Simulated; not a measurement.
# F on Cu(100): change of the work function

How does F on the hollow site change the work function of Cu(100) as the layer fills?

Main program and level: unnamed code; plane-wave DFT, PBE, built-in PAW.

**1. Set-up**

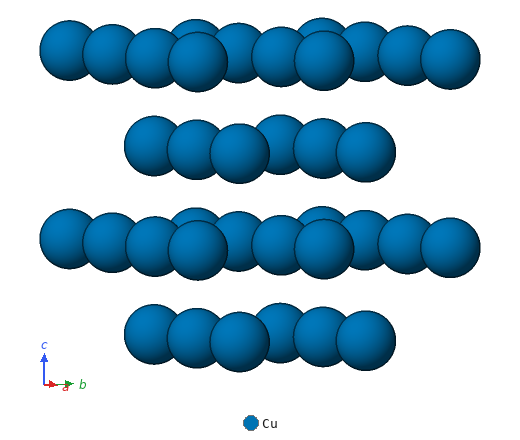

The starting structure, seen from the side, with the c axis up (copper blue). 3×2×1 cells are drawn. Some periodic images of atoms are drawn too.

The cell holds 4 atoms: 4 Cu. Its edges and angles: a = 2.553 Å, b = 2.553 Å, c = 23.415 Å, α = 90.0°, β = 90.0°, γ = 90.0°. Vacuum lies along c.

Structure file:

```cif
data_structure
_symmetry_space_group_name_H-M 'P 1'
_symmetry_Int_Tables_number 1
_cell_length_a 2.5527
_cell_length_b 2.5527
_cell_length_c 23.4150
_cell_angle_alpha 90.000
_cell_angle_beta 90.000
_cell_angle_gamma 90.000
_cell_volume 152.57
loop_
_atom_site_label
_atom_site_type_symbol
_atom_site_fract_x
_atom_site_fract_y
_atom_site_fract_z
_atom_site_occupancy
Cu1 Cu 0.50000 0.50000 0.38437 1
Cu2 Cu 0.00000 0.00000 0.46146 1
Cu3 Cu 0.50000 0.50000 0.53854 1
Cu4 Cu 0.00000 0.00000 0.61563 1
```

**2. The clean slab**

The bare slab comes first, as the zero from which every change is counted. The two lowest layers are held at bulk places and the upper ones relax. The dipole correction removes the false field that a one-sided slab makes across the periodic vacuum, so each face gets a flat vacuum level of its own.

File input.yaml:

```yaml
crystal:
  lattice:
    - [2.5526554801, 0.0, 0.0]
    - [0.0, 2.5526554801, 0.0]
    - [0.0, 0.0, 23.415]
  atoms:
    - { symbol: Cu, position: [0.5, 0.5, 0.3843689942] }
    - { symbol: Cu, position: [0.0, 0.0, 0.4614563314] }
    - { symbol: Cu, position: [0.5, 0.5, 0.5385436686] }
    - { symbol: Cu, position: [0.0, 0.0, 0.6156310058] }
kpoints:
  mp_grid: { grid: [12, 12, 1] }
hamiltonian:
  xc: pbe
scf:
  occupations: { method: fermi_dirac, width: 0.1 }
  convergence: { dr2_threshold: 1.0e-08 }
efield:
  axis: 3
  dipole_correction: true
  ramp_position: 0.97
  ramp_width: 0.06
relax:
  f_tol: 0.02
  max_steps: 60
  constraints: [{ sites: [0, 1] }]
output:
  write_potential: true
  write_density: true
  volumetric_format: npy
```

Run with:

```sh
$ dft run input.yaml --threads 4 --pin off --max-ram 16384MiB --backend cpu --events-out ev --progress --plain --runs-dir out
```

Numbers of over 12 decimals in the logs are rounded to 6 here.

The program printed:

```text
Engine: dft, aarch64-unknown-linux-gnu
Pseudopotentials: kind: paw
Pseudopotential: Cu, paw, valence charge 19, recommended cutoff 420 eV (normal), Cu.paw
Functional definition: PBE
  parameter kappa = 0.804
  parameter beta = 0.066725
  exchange = pbe_x(kappa = kappa, mu = beta*pi^2/3)
  correlation = pbe_c(beta = beta)
Crystal: 4 atoms, lattice volume = 152.573 Å³
Basis set: ecut = 420 eV, 3011 PW (Γ), exchange–correlation on 36×36×320 points (8 copies of the dense FFT grid, shifted against one another)
Bands: 46, of which v1, the nominal top of the filled ones, is band 38 counted from 1 (37 counted from 0)
Symmetry: 8 space group operations
k-points: 28 of 144
Non-local potential: Cu, projectors of the file, l = 0: 3, l = 1: 2, l = 2: 3, l = 3: 1
PAW form: soft (Blöchl's): semilocal exchange-correlation on the pseudo side does not see the compensation charge
PAW one-centre angular grid: Cu, 590 points (default); XC on 64 Gauss nodes
Initial density: superposition of atomic densities (neutral atoms: chi_scale 0, normalization atom), corrected by the library's trained network
Initial wavefunctions: pseudopotential atomic-orbital guess
Functional: x = pbe(κ = 0.804, μ = 0.219515), c = pbe(β = 0.066725)
SCF iter   1: F=—  HF=-26499.487320 eV  |F-HF|=—  |Δ(HF+E_count)|=         —  Δρ=1.44e-3  dr2=1.11e-2  ethr=1.77e-3  p=-0.000 e·Å  D=-7.17e-15 V/Å  ΔV_dip=0.00 eV  dr2_dipole=9.36e-9  V_vac-E_F(+/−)=4.49/4.49 eV  ⟨swp⟩=8.7  Hψ=5648  notcnv=0  defer=4
efield: sawtooth ramp at fractional position 0.9700 (set: `efield.ramp_position`, or a place that a band, a saddle search or an elastic batch's reference lends), width 0.0600; the density the first Hamiltonian is built on has a dipole p = -0.000 e·Å; the dipole correction subtracts the counter field D = -7.17e-15 V/Å, which shifts the + side's vacuum level by +0.00 eV against the − side's; the planar-averaged density in the ramp window peaks in size at 3.2e-5 e/Å³
preconditioner: auto → LDOS  [metal: Δε(μ)=0.060 eV  Ē_g=8.062 eV  σ=0.100 eV  W_gap=0.15  n_scr=18 (ndim 8)  ℏωp=19.9 eV  f_vac=0.639  D(μ)=1.29/eV (n_scr^D=8)  β→1.0]
SCF iter   2: F=—  HF=-26499.492238 eV  |F-HF|=—  |Δ(HF+E_count)|=   4.92e-3  Δρ=1.83e-3  dr2=4.23e-3  ethr=1.46e-5  p=-0.000 e·Å  D=-6.15e-6 V/Å  ΔV_dip=0.00 eV  dr2_dipole=9.00e-8  V_vac-E_F(+/−)=4.58/4.58 eV  ⟨swp⟩=2.9  Hψ=2867  notcnv=0  defer=39
SCF iter   3: F=—  HF=-26499.491942 eV  |F-HF|=—  |Δ(HF+E_count)|=   2.96e-4  Δρ=1.46e-3  dr2=1.64e-3  ethr=5.57e-6  p=-0.000 e·Å  D=-3.99e-5 V/Å  ΔV_dip=0.00 eV  dr2_dipole=2.09e-7  V_vac-E_F(+/−)=4.57/4.57 eV  ⟨swp⟩=2.5  Hψ=2210  notcnv=0  defer=39
SCF iter   4: F=—  HF=-26499.491516 eV  |F-HF|=—  |Δ(HF+E_count)|=   4.26e-4  Δρ=1.91e-4  dr2=1.24e-4  ethr=2.16e-6  p=0.000 e·Å  D=2.29e-5 V/Å  ΔV_dip=-0.00 eV  dr2_dipole=3.77e-9  V_vac-E_F(+/−)=4.57/4.57 eV  ⟨swp⟩=2.0  Hψ=1832  notcnv=0  defer=39
SCF iter   5: F=—  HF=-26499.491529 eV  |F-HF|=—  |Δ(HF+E_count)|=   1.21e-5  Δρ=1.10e-4  dr2=2.44e-5  ethr=1.63e-7  p=-0.000 e·Å  D=-1.13e-5 V/Å  ΔV_dip=0.00 eV  dr2_dipole=1.50e-9  V_vac-E_F(+/−)=4.58/4.58 eV  ⟨swp⟩=2.1  Hψ=1761  notcnv=0  defer=39
SCF iter   6: F=—  HF=-26499.491521 eV  |F-HF|=—  |Δ(HF+E_count)|=   7.22e-6  Δρ=1.05e-4  dr2=1.04e-5  ethr=3.21e-8  p=0.000 e·Å  D=2.18e-5 V/Å  ΔV_dip=-0.00 eV  dr2_dipole=1.21e-8  V_vac-E_F(+/−)=4.58/4.58 eV  ⟨swp⟩=2.0  Hψ=1843  notcnv=0  defer=39
SCF iter   7: F=—  HF=-26499.491516 eV  |F-HF|=—  |Δ(HF+E_count)|=   4.87e-6  Δρ=2.78e-5  dr2=8.10e-7  ethr=1.37e-8  p=0.000 e·Å  D=4.93e-6 V/Å  ΔV_dip=-0.00 eV  dr2_dipole=2.35e-11  V_vac-E_F(+/−)=4.58/4.58 eV  ⟨swp⟩=2.1  Hψ=1738  notcnv=0  defer=39
SCF iter   8: F=—  HF=-26499.491526 eV  |F-HF|=—  |Δ(HF+E_count)|=   9.89e-6  Δρ=2.02e-5  dr2=4.10e-7  ethr=1.07e-9  p=0.000 e·Å  D=3.52e-6 V/Å  ΔV_dip=-0.00 eV  dr2_dipole=2.39e-9  V_vac-E_F(+/−)=4.58/4.58 eV  ⟨swp⟩=2.0  Hψ=1851  notcnv=0  defer=39
SCF iter   9: F=—  HF=-26499.491526 eV  |F-HF|=—  |Δ(HF+E_count)|=   1.27e-7  Δρ=8.57e-6  dr2=8.09e-8  ethr=5.39e-10  p=0.000 e·Å  D=5.31e-7 V/Å  ΔV_dip=-0.00 eV  dr2_dipole=3.70e-10  V_vac-E_F(+/−)=4.58/4.58 eV  ⟨swp⟩=2.0  Hψ=1812  notcnv=0  defer=39
SCF iter  10: F=-26499.491526 eV  HF=-26499.491526 eV  |F-HF|=5.54e-8  |Δ(HF+E_count)|=   3.77e-8  Δρ=1.16e-6  dr2=1.63e-9  ethr=1.32e-11  p=0.000 e·Å  D=2.44e-7 V/Å  ΔV_dip=-0.00 eV  dr2_dipole=7.46e-12  V_vac-E_F(+/−)=4.58/4.58 eV  ⟨swp⟩=8.1  Hψ=9221  notcnv=0
SCF 1 converged in 10 iterations: F = -26499.491526 eV  dr2 = 1.63e-9
  greatest PAW one-centre occupation: 1.000 electrons in one spin orbital (limit 2), on the Cu atom at site 3 (counted from 0), in its partial waves of l = 0
relax step   1: F+E_penalty+E_count = -26499.49152650 eV  Δ(F+E_penalty+E_count) = +0.000e0 eV  max|allowed force component| = 2.181e-1 eV/Å  Δτ_max = 0.0000 Å  (10 SCF iters, accepted)
Initial density: handed on by an earlier stage of this run
Initial wavefunctions: those handed on with the density
iter 1 solved again at ethr=4.94e-7 eV; its pass at ethr=3.10e-3 eV (dr2=3.76e-4 eV) is discarded
SCF iter   1: F=—  HF=-26499.493638 eV  |F-HF|=—  |Δ(HF+E_count)|=         —  Δρ=7.18e-4  dr2=3.81e-4  ethr=4.94e-7  p=0.000 e·Å  D=6.52e-7 V/Å  ΔV_dip=-0.00 eV  dr2_dipole=5.33e-7  V_vac-E_F(+/−)=4.58/4.58 eV  ⟨swp⟩=2.8  Hψ=4247  notcnv=0  defer=52
efield: sawtooth ramp at fractional position 0.9700 (set: `efield.ramp_position`, or a place that a band, a saddle search or an elastic batch's reference lends), width 0.0600; the density the first Hamiltonian is built on has a dipole p = 0.000 e·Å; the dipole correction subtracts the counter field D = 6.52e-7 V/Å, which shifts the + side's vacuum level by -0.00 eV against the − side's; the planar-averaged density in the ramp window peaks in size at 2.3e-5 e/Å³
preconditioner: auto → LDOS  [metal: Δε(μ)=0.090 eV  Ē_g=8.129 eV  σ=0.100 eV  W_gap=0.22  n_scr=18 (ndim 8)  ℏωp=19.9 eV  f_vac=0.638  D(μ)=1.28/eV (n_scr^D=8)  β→1.0]
SCF iter   2: F=—  HF=-26499.493457 eV  |F-HF|=—  |Δ(HF+E_count)|=   1.81e-4  Δρ=1.93e-4  dr2=8.92e-5  ethr=4.94e-7  p=0.000 e·Å  D=2.69e-4 V/Å  ΔV_dip=-0.01 eV  dr2_dipole=1.27e-5  V_vac-E_F(+/−)=4.58/4.58 eV  ⟨swp⟩=2.1  Hψ=2198  notcnv=0  defer=52
SCF iter   3: F=—  HF=-26499.493455 eV  |F-HF|=—  |Δ(HF+E_count)|=   2.54e-6  Δρ=1.84e-4  dr2=3.53e-5  ethr=1.17e-7  p=0.000 e·Å  D=1.03e-4 V/Å  ΔV_dip=-0.00 eV  dr2_dipole=5.88e-7  V_vac-E_F(+/−)=4.58/4.58 eV  ⟨swp⟩=2.0  Hψ=1859  notcnv=0  defer=52
SCF iter   4: F=—  HF=-26499.493464 eV  |F-HF|=—  |Δ(HF+E_count)|=   9.09e-6  Δρ=9.12e-5  dr2=8.65e-6  ethr=4.64e-8  p=0.000 e·Å  D=1.63e-4 V/Å  ΔV_dip=-0.00 eV  dr2_dipole=1.04e-7  V_vac-E_F(+/−)=4.58/4.58 eV  ⟨swp⟩=2.0  Hψ=1849  notcnv=0  defer=52
SCF iter   5: F=—  HF=-26499.493458 eV  |F-HF|=—  |Δ(HF+E_count)|=   5.47e-6  Δρ=2.20e-5  dr2=5.03e-7  ethr=1.14e-8  p=0.000 e·Å  D=1.56e-4 V/Å  ΔV_dip=-0.00 eV  dr2_dipole=1.16e-8  V_vac-E_F(+/−)=4.58/4.58 eV  ⟨swp⟩=2.0  Hψ=1786  notcnv=0  defer=52
SCF iter   6: F=—  HF=-26499.493458 eV  |F-HF|=—  |Δ(HF+E_count)|=   2.31e-7  Δρ=1.23e-5  dr2=1.50e-7  ethr=6.61e-10  p=0.000 e·Å  D=1.63e-4 V/Å  ΔV_dip=-0.00 eV  dr2_dipole=2.72e-9  V_vac-E_F(+/−)=4.58/4.58 eV  ⟨swp⟩=2.0  Hψ=1850  notcnv=0  defer=52
SCF iter   7: F=-26499.493458 eV  HF=-26499.493458 eV  |F-HF|=7.54e-9  |Δ(HF+E_count)|=   8.22e-8  Δρ=2.24e-6  dr2=5.35e-9  ethr=1.32e-11  p=0.000 e·Å  D=1.65e-4 V/Å  ΔV_dip=-0.00 eV  dr2_dipole=5.96e-12  V_vac-E_F(+/−)=4.58/4.58 eV  ⟨swp⟩=8.1  Hψ=9419  notcnv=0
SCF 2 converged in 7 iterations: F = -26499.493458 eV  dr2 = 5.35e-9
  greatest PAW one-centre occupation: 1.000 electrons in one spin orbital (limit 2), on the Cu atom at site 0 (counted from 0), in its partial waves of l = 0
relax step   2: F+E_penalty+E_count = -26499.49345845 eV  Δ(F+E_penalty+E_count) = -1.932e-3 eV  max|allowed force component| = 1.395e-1 eV/Å  Δτ_max = 0.0117 Å  (7 SCF iters, accepted)
SCF iter   1: F=—  HF=-26499.495286 eV  |F-HF|=—  |Δ(HF+E_count)|=         —  Δρ=1.19e-3  dr2=9.92e-4  ethr=1.36e-5  p=0.000 e·Å  D=1.65e-4 V/Å  ΔV_dip=-0.00 eV  dr2_dipole=3.18e-9  V_vac-E_F(+/−)=4.58/4.58 eV  ⟨swp⟩=3.2  Hψ=3121  notcnv=0  defer=52
efield: sawtooth ramp at fractional position 0.9700 (set: `efield.ramp_position`, or a place that a band, a saddle search or an elastic batch's reference lends), width 0.0600; the density the first Hamiltonian is built on has a dipole p = 0.000 e·Å; the dipole correction subtracts the counter field D = 1.65e-4 V/Å, which shifts the + side's vacuum level by -0.00 eV against the − side's; the planar-averaged density in the ramp window peaks in size at 2.2e-5 e/Å³
preconditioner: auto → LDOS  [metal: Δε(μ)=0.088 eV  Ē_g=8.129 eV  σ=0.100 eV  W_gap=0.21  n_scr=18 (ndim 8)  ℏωp=19.9 eV  f_vac=0.638  D(μ)=1.29/eV (n_scr^D=8)  β→1.0]
SCF iter   2: F=—  HF=-26499.494837 eV  |F-HF|=—  |Δ(HF+E_count)|=   4.49e-4  Δρ=3.85e-4  dr2=2.55e-4  ethr=1.31e-6  p=0.000 e·Å  D=5.86e-4 V/Å  ΔV_dip=-0.01 eV  dr2_dipole=3.47e-5  V_vac-E_F(+/−)=4.57/4.58 eV  ⟨swp⟩=2.0  Hψ=2546  notcnv=0  defer=52
SCF iter   3: F=—  HF=-26499.494808 eV  |F-HF|=—  |Δ(HF+E_count)|=   2.90e-5  Δρ=4.05e-4  dr2=1.71e-4  ethr=3.36e-7  p=0.000 e·Å  D=4.58e-4 V/Å  ΔV_dip=-0.01 eV  dr2_dipole=3.20e-6  V_vac-E_F(+/−)=4.57/4.58 eV  ⟨swp⟩=2.2  Hψ=2080  notcnv=0  defer=52
SCF iter   4: F=—  HF=-26499.494790 eV  |F-HF|=—  |Δ(HF+E_count)|=   1.79e-5  Δρ=6.85e-5  dr2=6.36e-6  ethr=2.25e-7  p=0.000 e·Å  D=4.56e-4 V/Å  ΔV_dip=-0.01 eV  dr2_dipole=2.50e-7  V_vac-E_F(+/−)=4.57/4.58 eV  ⟨swp⟩=2.0  Hψ=1803  notcnv=0  defer=52
SCF iter   5: F=—  HF=-26499.494796 eV  |F-HF|=—  |Δ(HF+E_count)|=   5.89e-6  Δρ=2.59e-5  dr2=9.68e-7  ethr=8.37e-9  p=0.000 e·Å  D=4.76e-4 V/Å  ΔV_dip=-0.01 eV  dr2_dipole=9.09e-8  V_vac-E_F(+/−)=4.57/4.58 eV  ⟨swp⟩=2.9  Hψ=1991  notcnv=0  defer=52
SCF iter   6: F=—  HF=-26499.494796 eV  |F-HF|=—  |Δ(HF+E_count)|=   1.95e-7  Δρ=7.50e-6  dr2=6.43e-8  ethr=1.27e-9  p=0.000 e·Å  D=4.75e-4 V/Å  ΔV_dip=-0.01 eV  dr2_dipole=4.68e-9  V_vac-E_F(+/−)=4.57/4.58 eV  ⟨swp⟩=2.0  Hψ=1717  notcnv=0  defer=52
SCF iter   7: F=—  HF=-26499.494796 eV  |F-HF|=—  |Δ(HF+E_count)|=   2.24e-7  Δρ=3.82e-6  dr2=1.47e-8  ethr=1.32e-11  p=0.000 e·Å  D=4.89e-4 V/Å  ΔV_dip=-0.01 eV  dr2_dipole=1.12e-10  V_vac-E_F(+/−)=4.57/4.58 eV  ⟨swp⟩=9.8  Hψ=9000  notcnv=0
SCF iter   8: F=—  HF=-26499.494796 eV  |F-HF|=—  |Δ(HF+E_count)|=   7.58e-8  Δρ=3.61e-6  dr2=1.52e-8  ethr=1.32e-11  p=0.000 e·Å  D=4.94e-4 V/Å  ΔV_dip=-0.01 eV  dr2_dipole=3.73e-10  V_vac-E_F(+/−)=4.57/4.58 eV  ⟨swp⟩=9.1  Hψ=8387  notcnv=0
SCF iter   9: F=-26499.494796 eV  HF=-26499.494796 eV  |F-HF|=1.35e-9  |Δ(HF+E_count)|=   1.27e-8  Δρ=1.23e-6  dr2=2.58e-9  ethr=1.32e-11  p=0.000 e·Å  D=4.96e-4 V/Å  ΔV_dip=-0.01 eV  dr2_dipole=1.02e-10  V_vac-E_F(+/−)=4.57/4.58 eV  ⟨swp⟩=6.8  Hψ=8438  notcnv=0
SCF 3 converged in 9 iterations: F = -26499.494796 eV  dr2 = 2.58e-9
relax step   3: F+E_penalty+E_count = -26499.49479638 eV  Δ(F+E_penalty+E_count) = -1.338e-3 eV  max|allowed force component| = 2.096e-3 eV/Å  Δτ_max = 0.0196 Å  (9 SCF iters, accepted)
NSCF: frozen V_eff on 28 k-points
the band table was solved once a step of the walk had ended and its energy, with any forces and stress, was formed, with the checks that follow a solve (6802 applications of the Hamiltonian). They found nothing against the state; the energy, forces and stress were not computed again (output.eigenvalues in the input reference)
WARN: The output density's exchange-correlation potential varies sharply where the density is thin. Do not read a vacuum level from v_tot or v_xc, or from such a field of the output density. On a cell that repeats whose density bears no net charge and no dipole along the vacuum's axis use v_es (v_loc + v_h of the components); under efield.dipole_correction with no amplitude use v_es + v_field, which holds any externa [...]
SCF converged after 9 iterations
Free energy (F): -26499.494796 eV
Harris-Foulkes:  -26499.494796 eV  (|F-HF|=1.35e-9)
Internal energy: -26499.450325 eV  (E = F + TS)
E sigma→0 (E₀):  -26499.472561 eV
Entropy (-TS):   -0.044472 eV (-11.118 meV/atom)
Fermi energy:    2.077824 eV
Dipole field:    D = 0.000480 V/Å  (p = 0.000405 e·Å, saw-weighted, corrected)
Work function:   Φ+ = 4.5707 eV   Φ− = 4.5819 eV
Levels:          The Fermi level and band energies are counted from a zero that moves with the ramp; work functions are not
--- Per-component energies (eV) ---
  E_band       = -2536.166477
  E_kinetic    = 1198.309528
  E_local      = -168854.315694  (includes V_loc(G=0)·N_el)
  E_nonlocal   = 1567.140430
  E_hartree    = 82915.850215
  E_xc         = -355.051919
  E_vxc        = -457.887175  (∫ρ·V_xc dr)
  E_paw        = -6658.907342  (= ΣΔE_a)
  E_vpaw       = -1821.114883  (= ΣTr[D̂ρ^β])
  E_aug_tail   = 0.001125  (compensation charges beyond the density's cutoff)
  E_efield     = 0.000000  (sawtooth field / dipole correction)
  E_vefield    = -0.000313  (∫n·V_field dr)
  E_ewald      = 63687.523332
  E_smearing   = -0.044472  (= −TS)
  E_closure    = -0.000000  (closes the sum)
  Σ components = -26499.494796   (vs F -26499.494796, Δ=0.00e0)
--- Forces (eV/Å), atoms counted from 1 ---
  atom   1  Cu    -0.00000000     0.00000000     0.10441416
  atom   2  Cu    -0.00000000     0.00000000    -0.10661276
  atom   3  Cu     0.00000000     0.00000000     0.00010983
  atom   4  Cu    -0.00000000     0.00000000     0.00209595
  max |Σ_I F_I| component: 7.18e-6 eV/Å
--- Band table (eV; the first three rows and the last of 28) ---
  k-point 0: bands = [... 34 lower, 0.3997, 0.6183, 0.6474, 0.6474, 0.6479, 1.6164, 3.1949, 6.4525, ... 4 higher]
  k-point 1: bands = [... 34 lower, 0.4671, 0.5052, 0.5494, 0.6055, 0.6780, 1.9009, 3.5303, 6.6065, ... 4 higher]
  k-point 2: bands = [... 34 lower, 0.4625, 0.4862, 0.5546, 0.6159, 0.6727, 2.5350, 4.3478, 7.0666, ... 4 higher]
  k-point 27: bands = [... 34 lower, 1.0039, 1.0231, 4.5597, 4.5597, 6.7457, 6.7457, 9.5125, 9.5174, ... 4 higher]
--- Relaxed structure (3 steps of the walk, 3 accepted, 0 SCFs on fresh bases) ---
  F+E_penalty+E_count = -26499.49479638 eV   max|allowed force component| = 2.096e-3 eV/Å
  atoms:
    - { symbol: Cu, position: [0.5, 0.5, 0.384369] }
    - { symbol: Cu, position: [0.0, 0.0, 0.461456] }
    - { symbol: Cu, position: [0.5, 0.5, 0.539882] }
    - { symbol: Cu, position: [0, 0.0, 0.615758] }
```

Elapsed: 15 s, on 4 threads of Arm Neoverse V2, shared host; peak memory 0.5 GiB; 57 s of CPU time.

Step by step:

```
step  energy less that of the first step (eV)  largest force component (eV/Å)
   1                                   0.0000                          0.2181
   2                                  -0.0019                          0.1395
   3                                  -0.0033                          0.0021
```

Forces are held to the 8 operations that the run works with; a distortion that breaks them can't arise in this run.

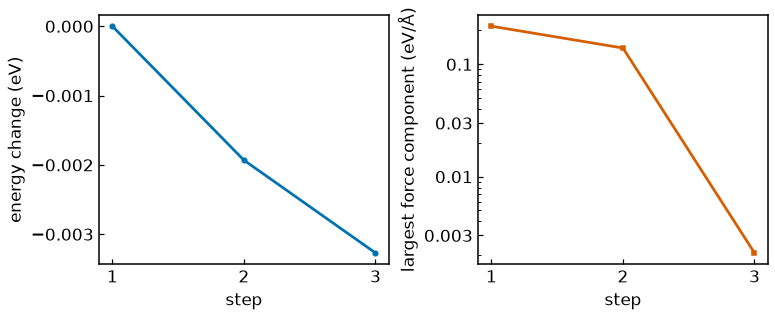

Energy and largest force along the relaxation.

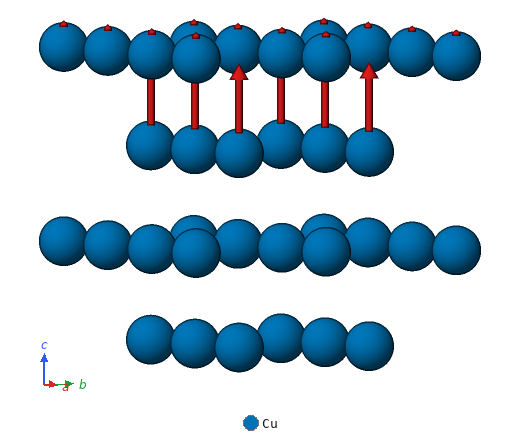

Displacements in the relaxation, exaggerated; the longest in the cell stands for 0.03 Å. 3×2×1 cells are drawn. Some periodic images of atoms are drawn too.

The atoms that moved most (Å):

```
atom     dx     dy     dz  length
 Cu3  0.000  0.000  0.031   0.031
```

The relaxed structure:

```cif
data_structure
_symmetry_space_group_name_H-M 'P 1'
_symmetry_Int_Tables_number 1
_cell_length_a 2.5527
_cell_length_b 2.5527
_cell_length_c 23.4150
_cell_angle_alpha 90.000
_cell_angle_beta 90.000
_cell_angle_gamma 90.000
_cell_volume 152.57
loop_
_atom_site_label
_atom_site_type_symbol
_atom_site_fract_x
_atom_site_fract_y
_atom_site_fract_z
_atom_site_occupancy
Cu1 Cu 0.50000 0.50000 0.38437 1
Cu2 Cu 0.00000 0.00000 0.46146 1
Cu3 Cu 0.50000 0.50000 0.53988 1
Cu4 Cu 0.00000 0.00000 0.61576 1
```

Numbers from this step:

```
energy at zero smearing   : -26499.4726 eV
work function, upper face : 4.571 eV
dipole along the normal   : 4.05e-4 e·Å
```

Running mean over 1.805 Å of the planar mean; the ramp of the sawtooth is left out. Electron's electrostatic potential energy less the Fermi level against z:

```
z (Å)  electron's electrostatic potential energy less the Fermi level (eV)
    3                                                                 4.58
    4                                                                 4.58
    5                                                                 4.58
    6                                                                 4.54
    7                                                                 4.10
    8                                                                -1.44
    9                                                                -8.30
   10                                                                -8.72
   11                                                                -8.72
   12                                                                -8.55
   13                                                                -8.94
   14                                                                -8.80
   15                                                                -5.53
   16                                                                 3.08
   17                                                                 4.46
   18                                                                 4.56
   19                                                                 4.57
   20                                                                 4.57
```

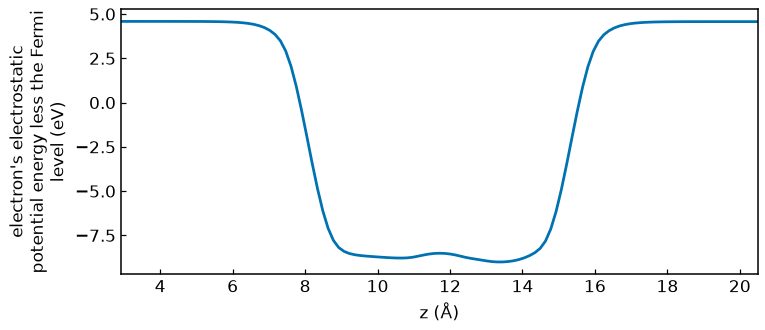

Electron's electrostatic potential energy less the Fermi level against z.

The relaxation took 3 steps and lowered the energy by 0.0033 eV; the largest force on the free atoms ends at 0.0021 eV/Å.

The work function of the upper face is 4.57 eV.

(Part 1 of 4 ends here.)

[Logs are printed without paths, hosts, clocks, repeated set-up lines and the standing remarks that a program may print on its own settings, such as how far it seeks lower states.]

[Hosts, paths, dates, database ids (printed as entryN), source tags and the programs' standing remarks are cut or masked in the printed files.]

[Maps of the electrostatic potential energy from the program leave out the sawtooth potential of an applied field or a dipole correction, so their vacuum need not be flat; planar profiles and work functions include it.]
